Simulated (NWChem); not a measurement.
# ACM/pc-0 (esp resp) run of C16H11NS (SMILES c1ccc2c(c1)sc1ccc(-n3cccc3)cc12)

Aim: the vertical ionisation energy of C16H11NS at ACM/pc-0 (esp resp), from 2 runs. 

Program for the calculation: NWChem 7.3.0.

## Step 1: The structure to begin with

C16H11NS has 29 atoms, charge 0, and is taken as a singlet. SMILES: `c1ccc2c(c1)sc1ccc(-n3cccc3)cc12`. The coordinates come from a GFN2-xTB relaxation.

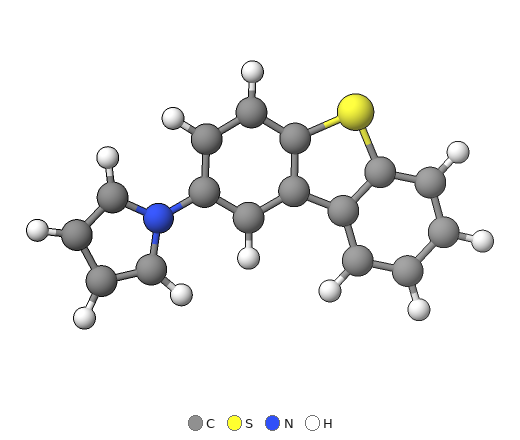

Viewed from a chosen angle; carbon grey, sulfur yellow, nitrogen blue, hydrogen white.

## Step 2: The energy at ACM/pc-0 (esp resp)

Input file c16h11ns.nw:

```
start c16h11ns
memory 2900 mb
geometry units angstroms noautosym nocenter noautoz
   C     -4.893480     0.759600     0.000000
   C     -3.925230     1.759290     0.000000
   C     -2.582830     1.441090     0.000000
   C     -2.191880     0.105180     0.000000
   C     -3.183160    -0.891050     0.000000
   C     -4.531320    -0.573390     0.000000
   S     -2.515590    -2.509050     0.000000
   C     -0.892340    -1.860930     0.000000
   C      0.284430    -2.589610     0.000000
   C      1.488230    -1.918160     0.000000
   C      1.547170    -0.516100     0.000000
   N      2.781060     0.142130     0.000000
   C      2.973920     1.499240     0.000000
   C      4.310950     1.761930     0.000000
   C      4.977130     0.517490     0.000000
   C      4.017390    -0.449810     0.000000
   C      0.356560     0.203250     0.000000
   C     -0.865220    -0.457240     0.000000
   H     -5.939200     1.027690     0.000000
   H     -4.230370     2.794940     0.000000
   H     -1.835720     2.220330     0.000000
   H     -5.275290    -1.354770     0.000000
   H      0.259460    -3.668010     0.000000
   H      2.394230    -2.499990     0.000000
   H      2.162270     2.196490     0.000000
   H      4.767280     2.731980     0.000000
   H      6.037360     0.359060     0.000000
   H      4.148460    -1.511720     0.000000
   H      0.355720     1.280110     0.000000
end
basis spherical
   * library pc-0
end
dft
   xc acm
   grid fine
   mulliken
end
esp
   restrain
   recalculate
end
task dft energy
task esp
```

Run with:

```bash
nwchem c16h11ns.nw > c16h11ns.out
```

What it wrote, shortened:

```text
[...]
 **** WARNING Zero Coefficient **** on atom "               C"
 angular momentum value: 0  standard basis set name: "pc-0"
 input line that generated warning:
    65:       0.446510E+03           0.197880E-01           0.000000E+00
[...]
          Wavefunction type:  closed shell.
          No. of atoms     :    29
          No. of electrons :   130
[...]
          Charge           :     0
          Spin multiplicity:     1
[...]
          AO basis - number of functions:   188
[...]
              XC Information
              --------------
          Adiabatic Connection Method XC Potential
                     Hartree-Fock (Exact) Exchange  0.200
                        Slater Exchange Functional  0.800 local
                    Becke 1988 Exchange Functional  0.720 non-local
                      VWN V Correlation Functional  1.000 local
                Perdew 1991 Correlation Functional  0.810 non-local
[...]
 d= 0,ls=0.0,diis     1  -1066.9360724903 -2.34D+03  1.07D-02  2.26D+00     8.2
[...]
 d= 0,ls=0.0,diis    10  -1067.1709412988 -2.57D-07  1.20D-06  4.84D-08    56.2
         Total DFT energy =    -1067.170941298836
      One electron energy =    -3975.830059183272
           Coulomb energy =     1759.436855027659
    Exchange-Corr. energy =     -122.870883726943
 Nuclear repulsion energy =     1272.093146583720
[...]
      Total Density - Mulliken Population Analysis
     ---------------------------------------------
    Atom       Charge   Shell Charges
 -----------   ------   -------------------------------------------------------
    1 C    6     6.22   0.55  1.44  1.36  1.54  1.34
    2 C    6     6.24   0.55  1.44  1.36  1.54  1.36
    3 C    6     6.28   0.55  1.44  1.43  1.54  1.33
    4 C    6     5.72   0.55  1.44  1.39  1.56  0.78
    5 C    6     6.33   0.55  1.44  1.41  1.51  1.42
    6 C    6     6.17   0.55  1.44  1.37  1.54  1.28
    7 S   16    15.60   2.16 -0.09  1.92  1.81  5.89  1.81  2.10
    8 C    6     6.35   0.55  1.44  1.40  1.52  1.44
    9 C    6     6.20   0.55  1.44  1.37  1.54  1.30
   10 C    6     6.25   0.55  1.44  1.38  1.54  1.34
[...]
 **** WARNING Zero Coefficient **** on atom "               N"
 angular momentum value: 0  standard basis set name: "pc-0"
 input line that generated warning:
    79:       0.615850E+03           0.195880E-01           0.000000E+00
 **** WARNING Zero Coefficient **** on atom "               N"
 angular momentum value: 0  standard basis set name: "pc-0"
 input line that generated warning:
    82:       0.549590E+01           0.000000E+00           0.540900E+00
[...]
 Dipole moment                                  0.389690    0.390281    0.390180
 Quadrupole moment Qxx                         11.384969   11.281027   11.327920
                   Qyy                         16.366325   16.374554   16.412456
                   Qzz                        -27.751294  -27.655581  -27.740376
[...]
```

Wall time 61 s (1 thread of AMD EPYC 9R14 (Zen 4), shared host); peak memory 0.15 GiB.

## Step 3: The doublet cation at the same level

Input file nw.nw:

```
start nw
title "C16H11NS ACM"
memory stack 1160 mb heap 290 mb global 1450 mb
charge 1

geometry units bohr noautosym nocenter noautoz
  C  -9.24733700  1.43543596  0.00000000
  C  -7.41760968  3.32457627  0.00000000
  C  -4.88084133  2.72326542  0.00000000
  C  -4.14205290  0.19876139  0.00000000
  C  -6.01530061 -1.68384046  0.00000000
  C  -8.56295378 -1.08355006  0.00000000
  S  -4.75377614 -4.74141733  0.00000000
  C  -1.68627821 -3.51664804  0.00000000
  C   0.53749480 -4.89365367  0.00000000
  C   2.81234711 -3.62479706  0.00000000
  C   2.92372757 -0.97528765  0.00000000
  N   5.25544174  0.26858677  0.00000000
  C   5.61989432  2.83315300  0.00000000
  C   8.14651484  3.32956515  0.00000000
  C   9.40541259  0.97791437  0.00000000
  C   7.59176684 -0.85001771  0.00000000
  C   0.67380075  0.38408683  0.00000000
  C  -1.63502884 -0.86405837  0.00000000
  H  -11.22346140  1.94205264  0.00000000
  H  -7.99424071  5.28167113  0.00000000
  H  -3.46900804  4.19581561  0.00000000
  H  -9.96885333 -2.56014426  0.00000000
  H   0.49030834 -6.93153432  0.00000000
  H   4.52443898 -4.72429641  0.00000000
  H   4.08609811  4.15076454  0.00000000
  H   9.00885356  5.16269398  0.00000000
  H  11.40895692  0.67852506  0.00000000
  H   7.83945324 -2.85673678  0.00000000
  H   0.67221338  2.41905731  0.00000000
end

basis "ao basis" spherical
  * library pc-0
end

dft
  xc acm
  mult 2
  grid fine
  maxiter 150
  mulliken
  print low
end

esp
  restrain
  recalculate
end

task dft energy
task esp
```

Run with:

```bash
nwchem nw.nw > nw.out
```

What it wrote, shortened:

```text
[...]
 **** WARNING Zero Coefficient **** on atom "               C"
 angular momentum value: 0  standard basis set name: "pc-0"
 input line that generated warning:
    65:       0.446510E+03           0.197880E-01           0.000000E+00
[...]
 d= 0,ls=0.0,diis     1  -1066.6991908864 -2.34D+03  4.60D-03  4.81D-01    10.2
[...]
 d= 0,ls=0.0,diis    13  -1066.8902174354 -3.65D-07  3.84D-06  3.86D-08   111.9
[...]
         Total DFT energy =    -1066.890217435389
      One electron energy =    -3956.149631630102
           Coulomb energy =     1739.675209343186
    Exchange-Corr. energy =     -122.508850181433
 Nuclear repulsion energy =     1272.093055032960
[...]
      Total Density - Mulliken Population Analysis
     ---------------------------------------------
    Atom       Charge   Shell Charges
 -----------   ------   -------------------------------------------------------
    1 C    6     6.20   0.55  1.44  1.37  1.54  1.31
    2 C    6     6.21   0.55  1.44  1.37  1.54  1.32
    3 C    6     6.26   0.55  1.44  1.44  1.53  1.31
    4 C    6     5.70   0.55  1.44  1.39  1.56  0.76
    5 C    6     6.34   0.55  1.44  1.41  1.52  1.43
    6 C    6     6.14   0.55  1.44  1.38  1.54  1.24
    7 S   16    15.41   2.16 -0.09  1.92  1.85  5.89  1.79  1.90
    8 C    6     6.35   0.55  1.44  1.42  1.51  1.43
    9 C    6     6.17   0.55  1.44  1.39  1.54  1.26
   10 C    6     6.23   0.55  1.44  1.39  1.54  1.31
[...]
      <S2> =      0.7581 (Exact =     0.7500)
[...]
 **** WARNING Zero Coefficient **** on atom "               N"
 angular momentum value: 0  standard basis set name: "pc-0"
 input line that generated warning:
    79:       0.615850E+03           0.195880E-01           0.000000E+00
 **** WARNING Zero Coefficient **** on atom "               N"
 angular momentum value: 0  standard basis set name: "pc-0"
 input line that generated warning:
    82:       0.549590E+01           0.000000E+00           0.540900E+00
[...]
 Dipole moment                                  1.250044    1.292672    1.291546
 Quadrupole moment Qxx                         88.300694   88.219822   88.261699
                   Qyy                         -4.232706   -4.245551   -4.207650
                   Qzz                        -84.067988  -83.974271  -84.054049
[...]
```

Wall time 1.9 min (1 thread of AMD EPYC 9R14 (Zen 4), shared host); peak memory 0.15 GiB.

## Step 4: What came out

At ACM/pc-0 (esp resp):

```
                                          quantity           value
                    singlet C16H11NS: total energy  -1067.17094 Eh
                   singlet C16H11NS: dipole moment          0.96 D
                     singlet C16H11NS: HOMO energy        -6.10 eV
                     singlet C16H11NS: LUMO energy        -1.55 eV
                   singlet C16H11NS: HOMO–LUMO gap         4.54 eV
                      doublet cation: total energy  -1066.89022 Eh
                              doublet cation: ⟨S²⟩           0.758
vertical ionisation energy (to the doublet cation)        7.639 eV
```

Removing an electron at fixed nuclei costs 7.64 eV (737 kJ/mol). The negative HOMO energy of the first species, 6.10 eV, lies 1.54 eV below that difference. Mulliken charges (doublet cation) run from -0.57 on N12 to +0.59 on S7.
